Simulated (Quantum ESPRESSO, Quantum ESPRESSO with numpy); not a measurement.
# Carriers in SiC (4H polytype, cell built by hand), part 6 of 6

Wanted: the gap, valleys, effective masses and constant-relaxation-time transport of SiC (4H polytype, cell built by hand).

Quantum ESPRESSO 7.5; DFT PBEsol, scalar-relativistic, plane waves, GBRV ultrasoft pseudopotentials.

So far, gap on the ground-state mesh (eV): step 2 (a first look on a coarse mesh) 2.11; step 3 (relaxing the structure) 2.23. The relaxed cell has a = 3.078, c = 10.075 Å (conventional setting).

### Step 7. Curvature at the band edges

The curvature is taken from levels at small steps around each extremum, in 13 directions and at two step lengths.

File bands.in:

```
&CONTROL
  verbosity = 'high'
  calculation = 'bands'
  prefix      = 'x'
  outdir      = './tmp'
  pseudo_dir  = './pseudo'
/
&SYSTEM
  nbnd = 30
  ibrav       = 0
  nat         = 8
  ntyp        = 2
  ecutwfc     = 45.0
  ecutrho     = 270.0
  occupations = 'fixed'
/
&ELECTRONS
  diago_full_acc = .true.
  diago_thr_init = 1.0d-9
  conv_thr         = 1.0d-12
  mixing_beta      = 0.7
  electron_maxstep = 100
/
ATOMIC_SPECIES
 Si     28.0850  Si.upf
 C      12.0110  C.upf
CELL_PARAMETERS angstrom
     3.077758089    0.000000000    0.000000000
    -1.538879044    2.665416692    0.000000000
     0.000000000    0.000000000   10.074949602
ATOMIC_POSITIONS crystal
 Si     0.666666667   0.333333333  -0.000087004
 Si     0.000000000   0.000000000   0.249842133
 Si     0.333333333   0.666666667   0.499912996
 Si     0.000000000   0.000000000   0.749842133
 C      0.666666667   0.333333333   0.187942696
 C      0.000000000   0.000000000   0.437302175
 C      0.333333333   0.666666667   0.687942696
 C      0.000000000   0.000000000   0.937302175
K_POINTS crystal
 159
   0.000000000 -0.500000000  0.000000000 1
   0.019593617 -0.509796808  0.000000000 1
   0.000000000 -0.483031430  0.000000000 1
   0.000000000 -0.500000000  0.064139121 1
   0.013854779 -0.494928799  0.000000000 1
   0.013854779 -0.518925980  0.000000000 1
   0.013854779 -0.506927389  0.045353208 1
   0.013854779 -0.506927389 -0.045353208 1
      [... 151 more points cut here ...]
```

The run is started by

```
$ OMP_NUM_THREADS=1 mpirun -n 4 pw.x -nk 4 -in bands.in > bands.out
```

What it wrote:

```text
[banner, memory and clock lines left out]
Program PWSCF v.7.5

     Atomic positions and unit cell read from directory:
     ./tmp/x.save/

     Message from routine setup:
     using ibrav=0 with symmetry is DISCOURAGED, use correct ibrav instead

     G-vector sticks info

     bravais-lattice index     =            0
     lattice parameter (alat)  =       5.8161  a.u.
     unit-cell volume          =     557.7494 (a.u.)^3
     number of atoms/cell      =            8
     number of atomic types    =            2
     number of electrons       =        32.00
     number of Kohn-Sham states=           30
     kinetic-energy cutoff     =      45.0000  Ry
     charge density cutoff     =     270.0000  Ry
     Exchange-correlation= SLA  PW   PSX  PSC
                           (   1   4  10   8   0   0   0)

     celldm(1)=   5.816120  celldm(2)=   0.000000  celldm(3)=   0.000000
     celldm(4)=   0.000000  celldm(5)=   0.000000  celldm(6)=   0.000000

     crystal axes: (cart. coord. in units of alat)
               a(1) = (   1.000000   0.000000   0.000000 )
               a(2) = (  -0.500000   0.866025   0.000000 )
               a(3) = (   0.000000   0.000000   3.273470 )

     reciprocal axes: (cart. coord. in units 2 pi/alat)
               b(1) = (  1.000000  0.577350 -0.000000 )
               b(2) = (  0.000000  1.154701  0.000000 )
               b(3) = (  0.000000 -0.000000  0.305486 )

     PseudoPot. # 1 for Si read from file:
     ./pseudo/Si.upf
     Pseudo is Ultrasoft + core correction, Zval =  4.0
     Using radial grid of  899 points,  6 beta functions with:
                l(1) =   0
                l(2) =   0
                l(3) =   1
                l(4) =   1
                l(5) =   2
                l(6) =   2
     Q(r) pseudized with  8 coefficients,  rinner =    0.900   0.900   0.900
                                                       0.900   0.900

     PseudoPot. # 2 for C  read from file:
     ./pseudo/C.upf
     Pseudo is Ultrasoft + core correction, Zval =  4.0
     Using radial grid of  721 points,  4 beta functions with:
                l(1) =   0
                l(2) =   0
                l(3) =   1
                l(4) =   1
     Q(r) pseudized with  8 coefficients,  rinner =    1.100   1.100   1.100

     atomic species   valence    mass     pseudopotential
     Si                4.00    28.08500     Si( 1.00)
     C                 4.00    12.01100     C ( 1.00)

     12 Sym. Ops. (no inversion) found ( 6 have fractional translation)

   Cartesian axes

     site n.     atom                  positions (alat units)
         1        Si     tau(   1) = (   0.5000000   0.2886751  -0.0002848  )
         2        Si     tau(   2) = (   0.0000000   0.0000000   0.8178508  )
         3        Si     tau(   3) = (  -0.0000000   0.5773503   1.6364503  )
         4        Si     tau(   4) = (   0.0000000   0.0000000   2.4545859  )
         5        C      tau(   5) = (   0.5000000   0.2886751   0.6152248  )
         6        C      tau(   6) = (   0.0000000   0.0000000   1.4314957  )
         7        C      tau(   7) = (  -0.0000000   0.5773503   2.2519600  )
         8        C      tau(   8) = (   0.0000000   0.0000000   3.0682308  )

   Crystallographic axes

     site n.     atom                  positions (cryst. coord.)
         1        Si     tau(   1) = (  0.6666667  0.3333333 -0.0000870  )
         2        Si     tau(   2) = (  0.0000000  0.0000000  0.2498421  )
         3        Si     tau(   3) = (  0.3333333  0.6666667  0.4999130  )
         4        Si     tau(   4) = (  0.0000000  0.0000000  0.7498421  )
         5        C      tau(   5) = (  0.6666667  0.3333333  0.1879427  )
         6        C      tau(   6) = (  0.0000000  0.0000000  0.4373022  )
         7        C      tau(   7) = (  0.3333333  0.6666667  0.6879427  )
         8        C      tau(   8) = (  0.0000000  0.0000000  0.9373022  )

     number of k points=   159
                       cart. coord. in units 2pi/alat
        k(    1) = (   0.0000000  -0.5773503   0.0000000), wk =   0.0125786
        k(    2) = (   0.0195936  -0.5773503   0.0000000), wk =   0.0125786
        k(    3) = (   0.0000000  -0.5577567   0.0000000), wk =   0.0125786
        k(    4) = (   0.0000000  -0.5773503   0.0195936), wk =   0.0125786
        k(    5) = (   0.0138548  -0.5634955   0.0000000), wk =   0.0125786
        k(    6) = (   0.0138548  -0.5912050   0.0000000), wk =   0.0125786
        [...]

                       cryst. coord.
        k(    1) = (   0.0000000  -0.5000000   0.0000000), wk =   0.0125786
        k(    2) = (   0.0195936  -0.5097968   0.0000000), wk =   0.0125786
        k(    3) = (   0.0000000  -0.4830314   0.0000000), wk =   0.0125786
        k(    4) = (   0.0000000  -0.5000000   0.0641391), wk =   0.0125786
        k(    5) = (   0.0138548  -0.4949288   0.0000000), wk =   0.0125786
        k(    6) = (   0.0138548  -0.5189260   0.0000000), wk =   0.0125786
        [...]

     Dense  grid:    41835 G-vectors     FFT dimensions: (  32,  32, 100)

     Smooth grid:    22773 G-vectors     FFT dimensions: (  25,  25,  90)

     Dynamical RAM for                 wfc:       1.30 MB

     Dynamical RAM for     wfc (w. buffer):       1.30 MB

     Dynamical RAM for           str. fact:       1.28 MB

     Dynamical RAM for           local pot:       0.00 MB

     Dynamical RAM for          nlocal pot:       4.51 MB

     Dynamical RAM for                qrad:       2.64 MB

     Dynamical RAM for          rho,v,vnew:       4.26 MB

     Dynamical RAM for           G-vectors:       2.57 MB

     Dynamical RAM for          h,s,v(r/c):       0.16 MB

     Dynamical RAM for          <psi|beta>:       0.05 MB

     Dynamical RAM for                 psi:       2.60 MB

     Dynamical RAM for                hpsi:       2.60 MB

     Dynamical RAM for                spsi:       2.60 MB

     Dynamical RAM for      wfcinit/wfcrot:       2.62 MB

     Dynamical RAM for           addusdens:      30.80 MB

     The potential is recalculated from file :
     ./tmp/x.save/charge-density

     Starting wfcs are   32 randomized atomic wfcs

     Band Structure Calculation
     Davidson diagonalization with overlap

     Computing kpt #:     1  of    40 on this pool

     Computing kpt #:     2  of    40 on this pool

     Computing kpt #:     3  of    40 on this pool

     Computing kpt #:     4  of    40 on this pool

     Computing kpt #:     5  of    40 on this pool

     Computing kpt #:     6  of    40 on this pool

     Computing kpt #:     7  of    40 on this pool

     Computing kpt #:     8  of    40 on this pool

     Computing kpt #:     9  of    40 on this pool

     Computing kpt #:    10  of    40 on this pool

     Computing kpt #:    11  of    40 on this pool

     Computing kpt #:    12  of    40 on this pool

     Computing kpt #:    13  of    40 on this pool

     Computing kpt #:    14  of    40 on this pool

     Computing kpt #:    15  of    40 on this pool

     Computing kpt #:    16  of    40 on this pool

[...]
Computing kpt #:    33  of    40 on this pool

     Computing kpt #:    34  of    40 on this pool

     Computing kpt #:    35  of    40 on this pool

     Computing kpt #:    36  of    40 on this pool

     Computing kpt #:    37  of    40 on this pool

     Computing kpt #:    38  of    40 on this pool

     Computing kpt #:    39  of    40 on this pool

     Computing kpt #:    40  of    40 on this pool

     ethr =  1.00E-09,  avg # of iterations = 38.6

     End of band structure calculation

          k = 0.0000-0.5774 0.0000 (  2852 PWs)   bands (ev):

    -2.5683  -2.0325  -1.7720  -1.0369   0.8811   1.1894   2.4308   2.8545
     4.5335   5.3486   6.2067   7.0774   7.1050   7.2519   7.8952   8.3582
    11.6053  11.7298  13.6004  14.1475  14.6837  15.1651  16.5911  16.9754
    18.1672  19.6098  19.7202  19.8151  19.8979  21.1391

          k = 0.0196-0.5774 0.0000 (  2858 PWs)   bands (ev):

    -2.5639  -2.0287  -1.7686  -1.0353   0.8857   1.1939   2.4349   2.8562
     4.5370   5.3463   6.1734   7.0314   7.0526   7.2976   7.8910   8.3313
    11.6272  11.7680  13.6373  14.1620  14.7048  15.1602  16.5313  17.0614
    18.1359  19.5211  19.7280  19.8443  19.9139  21.1944

          k = 0.0000-0.5578 0.0000 (  2858 PWs)   bands (ev):

    -2.6123  -2.0319  -1.7940  -1.0290   0.9084   1.2177   2.3915   2.9216
     4.4872   5.3950   6.2107   7.0811   7.1087   7.2458   7.8928   8.3613
    11.6163  11.7377  13.6003  14.1644  14.6792  15.1848  16.5949  16.9809
    18.1674  19.4844  19.8146  19.8443  19.8974  21.1339

          k = 0.0000-0.5774 0.0196 (  2858 PWs)   bands (ev):

    -2.5651  -2.0483  -1.7556  -1.0441   0.8910   1.2010   2.4079   2.8324
     4.5646   5.3726   6.2107   6.9893   7.1966   7.2300   7.8723   8.3500
    11.6249  11.7386  13.5763  14.1596  14.7263  15.1356  16.6083  16.9960
    18.0752  19.5219  19.6749  19.6955  20.1947  21.1245

     [... levels at further points cut ...]
          k = 0.0085-0.0085-0.0085 (  2840 PWs)   bands (ev):

    -6.0193  -4.8848  -4.7502  -2.4165   0.8134   4.9381   5.2662   8.2805
     8.2885   8.7420   8.7491   8.8939   8.9002   9.4271   9.4785   9.4850
    14.5296  15.1028  15.7443  15.7472  16.3773  16.3840  16.4136  16.4240
    16.8179  17.4611  17.4711  17.7303  17.7467  18.3179

     XML data file, pseudopotentials, collected wavefunctions
```

The job ended after 41 s (4 MPI ranks of Arm Neoverse V2, shared host; peak memory 0.09 GiB; 2.8 min of CPU time).

Numbers from this step:

* gap: 2.119 eV
* least direct gap at the extrema: 3.247 eV

Principal masses from central differences at 0.008 and 0.03 1/Å; none where several bands meet, where no mass tensor could be fitted or where the gap at the point is too small for a parabola; 0.04 and 0.08 1/Å away from Γ, extrapolated to zero step, since the plane-wave count jumps with k. Band extrema:

```csv
band,point,k1,k2,k3,valleys in the zone,degeneracy,E - E_VBM (eV),direct gap there (eV),m1 (m_e),m2 (m_e),m3 (m_e),DOS mass of one valley (m_e),conductivity mass (m_e),non-parabolicity (1/eV)
conduction,M,0,-0.5,0,3,1,2.119,3.247,0.275,0.306,0.556,0.361,0.345,-
conduction,H,0.3333,0.3333,0.5,2,2,3.119,5.591,-,-,-,-,-,-
valence,Γ,0,0,0,1,2,0,5.034,-,-,-,-,-,-
```

Cartesian directions of the cell. Directional masses, by row:

```csv
band,point,branch from the edge,offset from the edge (eV),m along 100 (m_e),m along 010 (m_e),m along 001 (m_e),m along 110 (m_e),m along 101 (m_e),m along 011 (m_e),m along 111 (m_e)
conduction,M,1,0,0.275,0.556,0.306,0.368,0.29,0.395,0.345
conduction,H,1,0,0.621,0.621,0.265,0.621,0.516,0.516,0.618
conduction,H,2,0,0.621,0.621,0.265,0.621,0.29,0.29,0.328
valence,Γ,1,0,3.5,3.65,1.61,3.57,2.22,2.24,2.55
valence,Γ,2,0,0.31,0.31,1.61,0.31,0.521,0.521,0.425
valence,Γ,3,0.0519,1.47,1.47,0.202,1.47,0.356,0.356,0.477
```

Band alignment, in eV, zero at the valence-band maximum:

```csv
,energy (eV)
conduction M,2.12
conduction H,3.12
conduction H,3.12
valence Γ,0.00
valence Γ,0.00
valence Γ,-0.05
```

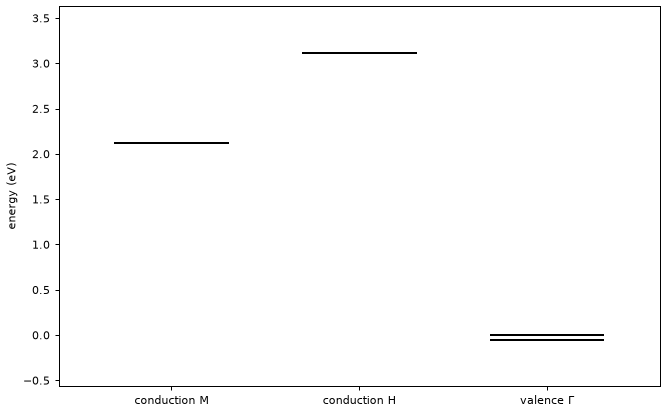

Band alignment.

The refined gap is 2.119 eV, 114 meV under the value on the ground-state mesh, which misses an extremum.

### Step 8. Boltzmann transport at constant relaxation time

Boltzmann transport with one relaxation time: doping only moves the chemical potential, and τ drops out of the Seebeck and Hall coefficients.

This step: DFT PBEsol, scalar-relativistic, plane waves, GBRV ultrasoft pseudopotentials (Quantum ESPRESSO with numpy post-processing).

Numbers from this step:

| Property | Result |
| --- | --- |
| hole density-of-states mass at 300 K | 2.5 m_e, all valleys |
| electron density-of-states mass at 300 K | 0.748 m_e, all valleys; rough where light |
| gap used | 2.119 eV |

Rigid bands, constant relaxation time; rows that the mesh does not resolve are left out; y agrees with x. Transport, by row, the first 40 of 48 rows:

```csv
T (K),"doping (cm^-3, + holes)",mu - E_VBM (eV),S x (uV/K),S z (uV/K),sigma/tau x (1/(Ω m s)),sigma/tau z (1/(Ω m s)),kappa_e/tau x (W/(m K s)),kappa_e/tau z (W/(m K s)),S² sigma/tau x (W/(m K² s)),S² sigma/tau z (W/(m K² s)),"R_H, B along z (cm³/C)",Lorenz number (1e-8 V²/K²),conductivity mass (m_e),minority/majority carriers,mean S with tau ~ 1/DOS (uV/K)
300,-1.00e21,2.424,-47.8,-31.1,7.60e19,4.33e19,5.46e14,2.91e14,1.73e11,4.20e10,-0.00465,2.36,0.433,1.90e-42,-18.7
300,-3.00e20,2.287,-89.5,-67.8,2.22e19,1.72e19,1.58e14,1.19e14,1.78e11,7.91e10,-0.0164,2.36,0.412,1.30e-39,-35.8
300,-1.00e20,2.208,-128,-104.1,7.17e18,7.05e18,5.49e13,4.73e13,1.18e11,7.63e10,-0.0522,2.45,0.395,7.90e-38,-53.7
300,-3.00e19,2.15,-193.2,-174.7,2.18e18,2.39e18,1.56e13,1.44e13,8.13e10,7.29e10,-0.178,2.25,0.376,2.60e-36,-124.9
300,-1.00e19,2.112,-274.6,-257.9,7.35e17,8.31e17,5.00e12,4.74e12,5.54e10,5.53e10,-0.537,2.14,0.367,3.30e-35,-207
300,-3.00e18,2.077,-373.4,-357.4,2.22e17,2.54e17,1.48e12,1.41e12,3.09e10,3.24e10,-1.79,2.09,0.364,4.20e-34,-305.5
300,-1.00e18,2.047,-466.6,-450.8,7.40e16,8.49e16,4.90e11,4.70e11,1.61e10,1.73e10,-5.38,2.07,0.363,4.00e-33,-398.6
300,-1.00e17,1.988,-664.4,-648.7,7.40e15,8.51e15,4.89e10,4.69e10,3.27e9,3.58e9,-53.8,2.07,0.363,4.00e-31,-596.3
300,1.00e17,0.1783,808.8,817,2.14e15,1.98e15,1.19e10,1.32e10,1.40e9,1.32e9,74.6,1.97,1.35,4.10e-31,771.3
300,1.00e18,0.1187,610.4,618.7,2.14e16,1.98e16,1.19e11,1.32e11,7.99e9,7.56e9,7.46,1.97,1.35,4.00e-33,573
300,3.00e18,0.0901,515.8,524.3,6.44e16,5.93e16,3.57e11,3.97e11,1.71e10,1.63e10,2.48,1.97,1.35,4.50e-34,478.5
300,1.00e19,0.0582,412.3,421.5,2.15e17,1.98e17,1.20e12,1.33e12,3.66e10,3.52e10,0.74,1.97,1.34,3.90e-35,375.5
300,3.00e19,0.0277,318.3,329.5,6.52e17,5.98e17,3.65e12,4.01e12,6.61e10,6.49e10,0.242,1.98,1.33,4.00e-36,283
300,1.00e20,-0.0109,217.6,233.6,2.23e18,2.06e18,1.29e13,1.37e13,1.06e11,1.12e11,0.0689,2.02,1.3,2.70e-37,186.1
300,3.00e20,-0.0601,133.3,152.8,7.00e18,6.94e18,4.32e13,4.44e13,1.24e11,1.62e11,0.0205,2.08,1.21,1.30e-38,106.9
300,1.00e21,-0.1547,68.3,69.9,2.37e19,2.82e19,1.65e14,1.76e14,1.11e11,1.38e11,0.00564,2.23,1.12,1.00e-40,43.5
600,-1.00e21,2.412,-92.9,-56.5,7.52e19,3.97e19,1.03e15,4.49e14,6.49e11,1.27e11,-0.00464,2.19,0.445,1.40e-21,-40.6
600,-3.00e20,2.264,-156.4,-120.7,2.24e19,1.58e19,3.07e14,1.84e14,5.47e11,2.31e11,-0.0161,2.2,0.419,8.20e-20,-75.6
600,-1.00e20,2.172,-225.3,-186.6,7.35e18,6.10e18,1.06e14,7.08e13,3.73e11,2.12e11,-0.05,2.27,0.407,1.50e-18,-126.9
600,-3.00e19,2.095,-314.1,-275.4,2.20e18,1.97e18,3.23e13,2.23e13,2.17e11,1.49e11,-0.169,2.28,0.399,2.20e-17,-212.2
600,-1.00e19,2.033,-403.6,-365.2,7.33e17,6.72e17,1.08e13,7.54e12,1.19e11,8.96e10,-0.511,2.27,0.395,2.20e-16,-301.3
600,-3.00e18,1.968,-505.4,-467.1,2.20e17,2.03e17,3.25e12,2.27e12,5.62e10,4.44e10,-1.71,2.27,0.394,2.50e-15,-403
600,-1.00e18,1.911,-599.5,-561.3,7.33e16,6.80e16,1.08e12,7.58e11,2.64e10,2.14e10,-5.12,2.27,0.394,2.30e-14,-497.1
600,-1.00e17,1.792,-797.7,-759.5,7.33e15,6.80e15,1.08e11,7.58e10,4.67e9,3.92e9,-51.2,2.27,0.394,2.30e-12,-695.2
600,1.00e17,0.4063,892.6,903.1,2.30e15,2.36e15,2.60e10,2.46e10,1.83e9,1.92e9,63,1.83,1.21,2.30e-12,851.2
600,1.00e18,0.2872,694.2,704.7,2.30e16,2.36e16,2.60e11,2.46e11,1.11e10,1.17e10,6.3,1.83,1.21,2.30e-14,652.8
600,3.00e18,0.2303,599.5,610.1,6.91e16,7.08e16,7.80e11,7.38e11,2.48e10,2.64e10,2.1,1.83,1.21,2.50e-15,558.2
600,1.00e19,0.1675,495.9,506.4,2.30e17,2.36e17,2.61e12,2.46e12,5.67e10,6.06e10,0.628,1.84,1.21,2.30e-16,454.7
600,3.00e19,0.1092,401.7,412,6.92e17,7.13e17,7.86e12,7.41e12,1.12e11,1.21e11,0.208,1.84,1.21,2.40e-17,360.7
600,1.00e20,0.0416,299.6,309.1,2.32e18,2.41e18,2.67e13,2.50e13,2.08e11,2.31e11,0.0616,1.85,1.2,2.00e-18,259.1
600,3.00e20,-0.03,209.9,216.1,7.04e18,7.54e18,8.36e13,7.73e13,3.10e11,3.52e11,0.0199,1.88,1.17,1.70e-19,170.5
600,1.00e21,-0.1404,124.6,117,2.37e19,2.64e19,3.01e14,2.80e14,3.68e11,3.61e11,0.00586,1.99,1.15,5.90e-21,87.1
900,-1.00e21,2.392,-128.9,-78.8,7.42e19,3.56e19,1.41e15,5.18e14,1.23e12,2.21e11,-0.00464,2.01,0.46,1.90e-14,-65.3
900,-3.00e20,2.229,-206.9,-158.5,2.23e19,1.40e19,4.34e14,2.00e14,9.55e11,3.51e11,-0.0159,2.02,0.433,5.20e-13,-116.6
900,-1.00e20,2.117,-288.5,-238.8,7.40e18,5.19e18,1.48e14,7.45e13,6.16e11,2.96e11,-0.0486,2.06,0.423,6.50e-12,-184.9
900,-3.00e19,2.014,-385.9,-335.6,2.22e18,1.63e18,4.51e13,2.34e13,3.30e11,1.84e11,-0.163,2.08,0.418,8.30e-11,-277.6
900,-1.00e19,1.925,-478.5,-428.1,7.39e17,5.52e17,1.51e13,7.90e12,1.69e11,1.01e11,-0.491,2.09,0.417,7.80e-10,-368.9
900,-3.00e18,1.831,-581.5,-531,2.22e17,1.66e17,4.53e12,2.38e12,7.49e10,4.69e10,-1.64,2.09,0.416,8.80e-9,-471.4
900,-1.00e18,1.745,-675.9,-625.5,7.38e16,5.56e16,1.51e12,7.95e11,3.37e10,2.17e10,-4.92,2.09,0.416,7.90e-8,-565.8
900,-1.00e17,1.566,-874.2,-823.8,7.38e15,5.56e15,1.51e11,7.97e10,5.64e9,3.77e9,-49.2,2.09,0.416,8.00e-6,-764
```

Mean of the diagonal. Table of Seebeck coefficient by p-type doping:

```csv
p-type doping (cm^-3),300 K (μV/K),600 K (μV/K),900 K (μV/K)
1.0e17,812,896,944
1.0e18,613,698,746
3.0e18,519,603,651
1.0e19,415,499,547
3.0e19,322,405,453
1.0e20,223,303,350
3.0e20,140,212,257
1.0e21,68.9,122,162
```

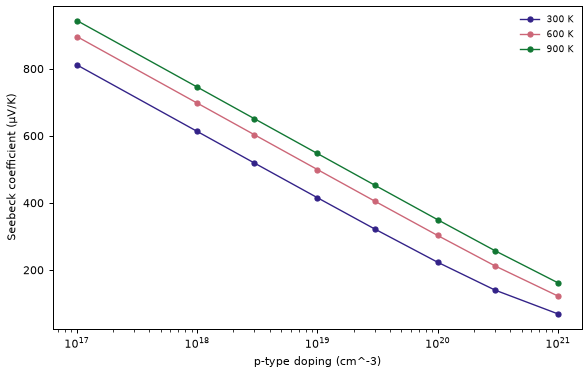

Seebeck coefficient against p-type doping.

The density of states has structure finer than the step of the table below, so its rows give means over 0.25 eV, whole bins alone (the curve runs from -1.5 to 3.6 eV). Peaks (eV: height): 3.440: 2.85.

The density of states by energy, zero at the valence-band maximum; means over each step:

```csv
energy (eV),density of states (states/eV/cell)
-1.25,3.68
-1.00,2.78
-0.75,2.07
-0.50,1.58
-0.25,1.04
0.00,0.230
0.25,0
0.50,0
0.75,0
1.00,0
1.25,0
1.50,0
1.75,0
2.00,0.00134
2.25,0.223
2.50,0.724
2.75,0.995
3.00,1.11
3.25,1.69
```

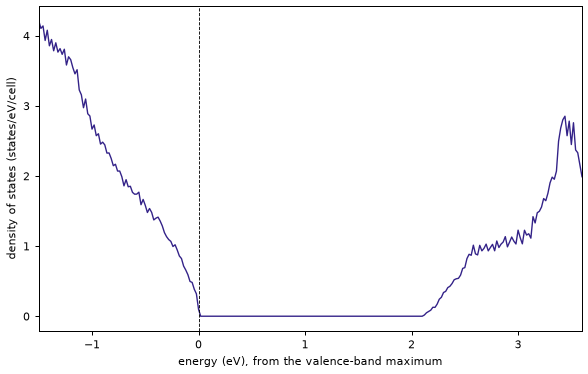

Density of states against energy.

Settings: bands on 18×18×6 points, 984 star functions (5 a point), sums on 120×120×33; no shift of the gap.

The thermal density-of-states mass of electrons, 0.75 mₑ, agrees with 0.75 mₑ from the curvature and the valley count.

### Step 9. Results

```json
{
 "gap": "2.119 eV, indirect",
 "valence-band maximum": "Γ",
 "conduction-band minimum": "M",
 "electron masses (mₑ)": "0.275, 0.306, 0.556",
 "electron valleys": "3",
 "hole masses along [100], from the top branch down (mₑ)": "3.5, 0.31, 1.47",
 "hole masses along [001], from the top branch down (mₑ)": "1.61, 1.61, 0.202",
 "Seebeck coefficient at 300 K, n-type 1e19 cm⁻³ (x, y, z)": "-275, -275, -258 µV/K",
 "Seebeck coefficient at 300 K, p-type 1e19 cm⁻³ (x, y, z)": "412, 412, 422 µV/K"
}
```

In words: SiC (4H polytype, cell built by hand) has an indirect gap of 2.12 eV at this level, from Γ to M, with conductivity masses of 0.34 mₑ (from the curvature) for electrons and 1.4 mₑ (thermal average) for holes. The conduction valley is anisotropic: its heaviest mass is 2.0 times its lightest. The valence top is 2-fold degenerate, so holes have several branches whose masses depend on direction. At 1e20 cm⁻³ and 300 K the power factor over τ is about equal for electrons and holes. Between 1e17 and 1e18 cm⁻³ the Seebeck coefficient of holes falls by 198 µV/K, the (k/e) ln 10 = 198 µV/K a decade of a non-degenerate gas. Semilocal functionals usually give gaps that are too small, and light masses that are too light along with them. The cell was built by hand with ideal stacking and relaxed free-standing, without a substrate.

[Launcher and loader lines and one remark on files are left out of these logs.]

[Logs are printed without paths, hosts, clocks, repeated set-up lines and the standing remarks that a program may print on its own settings, such as how far it seeks lower states.]

[Hosts, paths, dates, database ids (printed as entryN), source tags and the programs' standing remarks are cut or masked in the printed files.]
